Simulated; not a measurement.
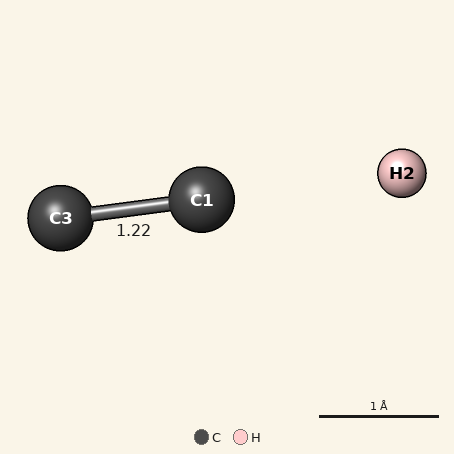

The species is neutral and a spin doublet. Geometry: a fixed input geometry, not necessarily a minimum. Basis: cc-pVDZ. Computed at fixed atoms with the program. R, U and RO name restricted, unrestricted and restricted open-shell orbitals; core potentials come with def2 and Stuttgart sets past Kr, some runs use density fitting (about 1 meV), and each entry rests on the lowest determinant that the runs found.

```xyz
3
charge 0, multiplicity 2
C     0.0000    0.0000    0.0000
H     0.0000    0.0000   -1.7275
C     0.0000    0.0000    1.2170
```

Give total energies (hartree), correlation energies and ⟨S²⟩ of the determinant for RO-CCSD(T) (2 frozen); U-CCSD(T) (2 frozen).

```json
{"method": "U-CCSD(T) (2 frozen)", "energy (Eh)": "-76.2902", "correlation (mEh)": "-246.4", "⟨S²⟩": "1.69"}
{"method": "RO-CCSD(T) (2 frozen)", "energy (Eh)": "-76.2938", "correlation (mEh)": "-283.3", "⟨S²⟩": "0.75"}
```
